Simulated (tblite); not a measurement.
# Run report: Ge₃₄H₁₆, geometry relaxation

Ge₃₄H₁₆, computed with GFN1-xTB geometry optimisation, gas phase (tblite 0.8.0).

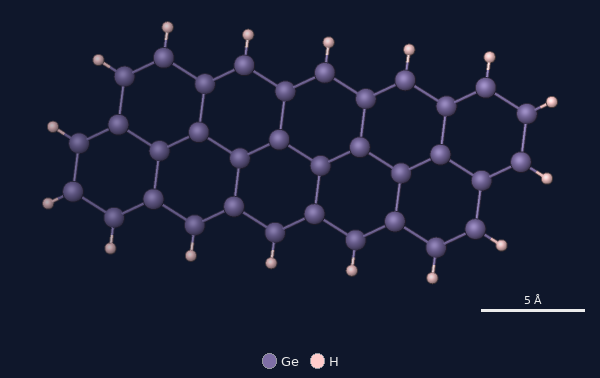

The structure as given in the input (ball-and-stick view, seen at a tilt). Sticks mark near contacts. Bond lengths as drawn: Ge–Ge 2.41 to 2.43 Å and Ge–H 1.53 to 1.54 Å.

The input
```
{"job": {"kind": "relax", "xc": "GFN1-xTB", "basis": "xTB"}, "charge": 0, "multiplicity": 1}
Ge    -5.023500     2.901300    -0.341600
Ge    -7.042900     4.067000     0.333100
Ge    -9.045800     2.900800    -0.339000
Ge    -9.051700     0.585000     0.333800
Ge    -7.040700    -0.581800    -0.336600
Ge    -5.031700     0.580100     0.337400
Ge     9.051100    -0.578900    -0.343300
Ge     7.043100     0.583300     0.341500
Ge     5.031100    -0.582700    -0.340400
Ge     5.025600    -2.903900     0.341600
Ge     7.037600    -4.065600    -0.342100
Ge     9.048500    -2.905100     0.340000
Ge     3.013600     2.903800    -0.335000
Ge     1.007900     4.063800     0.337300
Ge    -1.007900     2.908200    -0.339800
Ge    -1.007600     0.581200     0.346300
Ge     1.006100    -0.578700    -0.339100
Ge     3.015900     0.577200     0.339000
Ge   -11.063000    -0.578800    -0.337500
Ge   -11.059600    -2.902200     0.342700
Ge    -9.053300    -4.060600    -0.338500
Ge    -7.040600    -2.901600     0.339800
Ge     7.043100     2.907700    -0.333400
Ge     5.024200     4.060100     0.338500
Ge    -3.016500     4.067000     0.340900
Ge    -3.023100    -0.581500    -0.337500
Ge    -3.016300    -2.900800     0.339300
Ge    -1.006300    -4.063800    -0.338800
Ge     1.006300    -2.902700     0.338000
Ge     3.018100    -4.064000    -0.336600
Ge    -5.024800    -4.063800    -0.341100
Ge    11.060500     2.904400    -0.339800
Ge     9.050000     4.064500     0.338100
Ge    11.064500     0.579300     0.343700
H     -7.038500     5.534500    -0.093200
H    -10.322200     3.639500     0.087000
H      7.038900    -5.532600     0.085800
H     10.323600    -3.634800    -0.092500
H      1.006800     5.528800    -0.090000
H    -12.338800     0.157000     0.091100
H    -12.334100    -3.639600    -0.086100
H     -9.045100    -5.538300     0.093600
H      5.033300     5.533700    -0.093500
H     -3.014400     5.532200    -0.091700
H     -1.009400    -5.531000     0.092300
H      3.015100    -5.531100     0.086500
H     -5.026000    -5.532600     0.089300
H     12.333700     3.639900     0.092200
H      9.052600     5.533100    -0.089700
H     12.335900    -0.152900    -0.087900
```

The first line tells a small driver script what to run in tblite; the rest is the geometry in Å.

Launch command:
```bash
OMP_NUM_THREADS=8 python <driver script> task.json out
```

Log
```
step      E/eV     max force
  0   -1788.10439    0.913
  1   -1788.35633    0.716
  2   -1789.03151    1.037
  3   -1789.13438    0.463
  4   -1789.26716    0.292
  5   -1789.32130    0.459
  6   -1789.36894    0.425
  7   -1789.42916    0.250
  8   -1789.47319    0.230
  9   -1789.50835    0.226
 10   -1789.53281    0.220
 11   -1789.55221    0.176
 12   -1789.56766    0.202
 13   -1789.57793    0.163
 14   -1789.58453    0.095
 15   -1789.58842    0.085
 16   -1789.59055    0.071
 17   -1789.59234    0.067
 18   -1789.59459    0.085
 19   -1789.59731    0.100
 20   -1789.59996    0.093
 21   -1789.60207    0.072
 22   -1789.60371    0.074
 23   -1789.60515    0.059
 24   -1789.60625    0.041
 25   -1789.60694    0.037
 26   -1789.60737    0.027
 27   -1789.60776    0.027
 28   -1789.60819    0.033
 29   -1789.60872    0.043
 30   -1789.60935    0.039
 31   -1789.61009    0.044
 32   -1789.61100    0.047
 33   -1789.61209    0.051
 34   -1789.61324    0.063
 35   -1789.61409    0.050
 36   -1789.61452    0.031
 37   -1789.61474    0.020
 38   -1789.61490    0.021
 39   -1789.61507    0.025
 40   -1789.61528    0.029
 41   -1789.61557    0.033
 42   -1789.61593    0.029
 43   -1789.61626    0.024
 44   -1789.61646    0.019
```

Trajectory as extended XYZ (Å, eV, eV/Å), 2 of the 24 frames kept, from step=0 to step=44
```
50
Properties=species:S:1:pos:R:3:forces:R:3 step=0 energy=-1788.10439
Ge   -5.0235    2.9013   -0.3416    0.0750   0.5380   0.4880
Ge   -7.0429    4.0670    0.3331   -0.4070  -0.6740  -0.3810
Ge   -9.0458    2.9008   -0.3390    0.7060   0.1780   0.3820
Ge   -9.0517    0.5850    0.3338   -0.3940   0.0610  -0.3880
Ge   -7.0407   -0.5818   -0.3366    0.0730   0.0910   0.4510
Ge   -5.0317    0.5801    0.3374   -0.0460  -0.0900  -0.5230
Ge    9.0511   -0.5789   -0.3433    0.4140  -0.1370   0.4430
Ge    7.0431    0.5833    0.3415   -0.1040  -0.0890  -0.4800
Ge    5.0311   -0.5827   -0.3404    0.0460   0.1250   0.5520
Ge    5.0256   -2.9039    0.3416   -0.0900  -0.5020  -0.4800
Ge    7.0376   -4.0656   -0.3421    0.4860   0.6650   0.3950
Ge    9.0485   -2.9051    0.3400   -0.7770  -0.0810  -0.4210
Ge    3.0136    2.9038   -0.3350    0.0270   0.4710   0.5380
Ge    1.0079    4.0638    0.3373   -0.0860  -0.6610  -0.4040
Ge   -1.0079    2.9082   -0.3398    0.0800   0.4780   0.5680
Ge   -1.0076    0.5812    0.3463   -0.0380  -0.0850  -0.5680
Ge    1.0061   -0.5787   -0.3391   -0.0080   0.0900   0.5360
Ge    3.0159    0.5772    0.3390   -0.0020  -0.0670  -0.5510
Ge  -11.0630   -0.5788   -0.3375    0.4210  -0.4690   0.3450
Ge  -11.0596   -2.9022    0.3427    0.4900   0.2170  -0.3770
Ge   -9.0533   -4.0606   -0.3385   -0.3280   0.5310   0.3610
Ge   -7.0406   -2.9016    0.3398    0.0550  -0.5030  -0.4890
Ge    7.0431    2.9077   -0.3334   -0.0830   0.4360   0.4670
Ge    5.0242    4.0601    0.3385    0.0680  -0.5500  -0.4420
Ge   -3.0165    4.0670    0.3409   -0.1320  -0.6720  -0.4230
Ge   -3.0231   -0.5815   -0.3375    0.0870   0.1150   0.5520
Ge   -3.0163   -2.9008    0.3393   -0.0140  -0.5400  -0.5580
Ge   -1.0063   -4.0638   -0.3388    0.0460   0.6510   0.4260
Ge    1.0063   -2.9027    0.3380   -0.0640  -0.5280  -0.5530
Ge    3.0181   -4.0640   -0.3366    0.1070   0.6770   0.4120
Ge   -5.0248   -4.0638   -0.3411   -0.0600   0.6440   0.4450
Ge   11.0605    2.9044   -0.3398   -0.5160  -0.2400   0.3910
Ge    9.0500    4.0645    0.3381    0.3990  -0.6260  -0.3160
Ge   11.0645    0.5793    0.3437   -0.4870   0.5070  -0.3590
H    -7.0385    5.5345   -0.0932    0.0230  -0.3060  -0.0150
H   -10.3222    3.6395    0.0870    0.3030  -0.2310  -0.0240
H     7.0389   -5.5326    0.0858   -0.0330   0.3000   0.0130
H    10.3236   -3.6348   -0.0925   -0.2710   0.2010   0.0120
H     1.0068    5.5288   -0.0900    0.0020  -0.2860  -0.0030
H   -12.3388    0.1570    0.0911    0.3360  -0.1880  -0.0020
H   -12.3341   -3.6396   -0.0861    0.2890   0.1830   0.0020
H    -9.0451   -5.5383    0.0936    0.0070   0.4510  -0.0240
H     5.0333    5.5337   -0.0935   -0.0100  -0.3930   0.0270
H    -3.0144    5.5322   -0.0917   -0.0060  -0.3060  -0.0030
H    -1.0094   -5.5310    0.0923    0.0060   0.3240  -0.0070
H     3.0151   -5.5311    0.0865    0.0030   0.3000   0.0090
H    -5.0260   -5.5326    0.0893   -0.0020   0.3360  -0.0060
H    12.3337    3.6399    0.0922   -0.2810  -0.1690   0.0010
H     9.0526    5.5331   -0.0897   -0.0210  -0.3390  -0.0090
H    12.3359   -0.1529   -0.0879   -0.2880   0.1610  -0.0120
50
Properties=species:S:1:pos:R:3:forces:R:3 step=44 energy=-1789.61646
Ge   -5.0160    2.9151   -0.3337   -0.0050  -0.0030   0.0050
Ge   -7.0111    3.9491    0.3824    0.0110   0.0050  -0.0040
Ge   -8.8884    2.8397   -0.3785   -0.0050   0.0030   0.0050
Ge   -8.9846    0.5906    0.3159   -0.0060  -0.0040   0.0000
Ge   -6.9795   -0.5826   -0.1760   -0.0060   0.0050  -0.0040
Ge   -4.9807    0.5991    0.2085    0.0000  -0.0030   0.0030
Ge    8.9848   -0.5894   -0.3161    0.0060   0.0030   0.0020
Ge    6.9796    0.5837    0.1765    0.0090  -0.0060   0.0040
Ge    4.9809   -0.5978   -0.2082    0.0000   0.0000  -0.0040
Ge    5.0162   -2.9144    0.3321    0.0060   0.0040  -0.0050
Ge    7.0108   -3.9474   -0.3866   -0.0110  -0.0070   0.0030
Ge    8.8885   -2.8398    0.3752    0.0050   0.0030  -0.0040
Ge    2.9881    2.9140   -0.3114   -0.0040  -0.0050   0.0000
Ge    0.9886    3.9280    0.3646   -0.0010  -0.0010   0.0030
Ge   -0.9965    2.9116   -0.3296    0.0020  -0.0020   0.0020
Ge   -0.9978    0.5970    0.2060    0.0010  -0.0190  -0.0050
Ge    0.9981   -0.5957   -0.2039   -0.0030   0.0180   0.0040
Ge    2.9886    0.5968    0.2109   -0.0110  -0.0100  -0.0020
Ge  -10.8732   -0.6393   -0.3206    0.0050   0.0010   0.0060
Ge  -10.9292   -2.8534    0.4103    0.0050   0.0020  -0.0080
Ge   -9.0136   -3.9224   -0.3538    0.0020  -0.0020   0.0050
Ge   -7.0006   -2.9050    0.3229   -0.0130  -0.0110   0.0030
Ge    7.0008    2.9060   -0.3219    0.0100   0.0120  -0.0030
Ge    4.9995    3.9233    0.3222    0.0000  -0.0010   0.0050
Ge   -3.0152    3.9155    0.3109    0.0000   0.0020   0.0030
Ge   -2.9882   -0.5959   -0.2095    0.0110   0.0120   0.0030
Ge   -2.9882   -2.9131    0.3127    0.0070   0.0050  -0.0010
Ge   -0.9882   -3.9266   -0.3633   -0.0020   0.0020  -0.0030
Ge    0.9971   -2.9106    0.3306   -0.0020   0.0020  -0.0010
Ge    3.0152   -3.9146   -0.3119   -0.0010  -0.0010  -0.0030
Ge   -4.9995   -3.9221   -0.3217    0.0020   0.0030  -0.0060
Ge   10.9296    2.8545   -0.4066   -0.0010  -0.0020   0.0090
Ge    9.0134    3.9230    0.3563   -0.0020   0.0010  -0.0040
Ge   10.8732    0.6398    0.3228   -0.0080  -0.0020  -0.0070
H    -6.9840    5.3785   -0.1100   -0.0040  -0.0020  -0.0010
H   -10.1585    3.5245    0.0738    0.0060  -0.0020  -0.0040
H     6.9839   -5.3779    0.1030    0.0040   0.0030   0.0010
H    10.1583   -3.5235   -0.0789   -0.0040   0.0000   0.0030
H     0.9899    5.3735   -0.0779   -0.0010  -0.0010  -0.0010
H   -12.1010    0.1291    0.1117    0.0040  -0.0070   0.0010
H   -12.1534   -3.5381   -0.1555    0.0050   0.0010   0.0000
H    -8.9555   -5.3740    0.0646    0.0020   0.0110  -0.0030
H     4.9910    5.3751   -0.0965    0.0010   0.0020  -0.0030
H    -3.0048    5.3669   -0.1088    0.0010   0.0050  -0.0060
H    -0.9897   -5.3724    0.0780    0.0020   0.0010   0.0020
H     3.0050   -5.3663    0.1069   -0.0010  -0.0040   0.0060
H    -4.9907   -5.3738    0.0963   -0.0020  -0.0050   0.0040
H    12.1534    3.5389    0.1610   -0.0060  -0.0020  -0.0010
H     8.9558    5.3747   -0.0615   -0.0020  -0.0090   0.0020
H    12.1010   -0.1283   -0.1095   -0.0030   0.0060  -0.0010
```

Key numbers

| quantity | value |
| --- | --- |
| outcome | converged |
| total energy | −1789.6165 eV |
| HOMO | −10.59 eV |
| LUMO | −10.38 eV |
| point group | Ci |
| dipole moment | 0.00 D |
| hardware | 8 CPU threads, shared host |
| wall time | 55 s (CPU time 64 s) |
| peak memory | 0.17 GiB |

Hardware: 8 threads of Intel Xeon Platinum 8259CL. The machine was shared with other jobs.
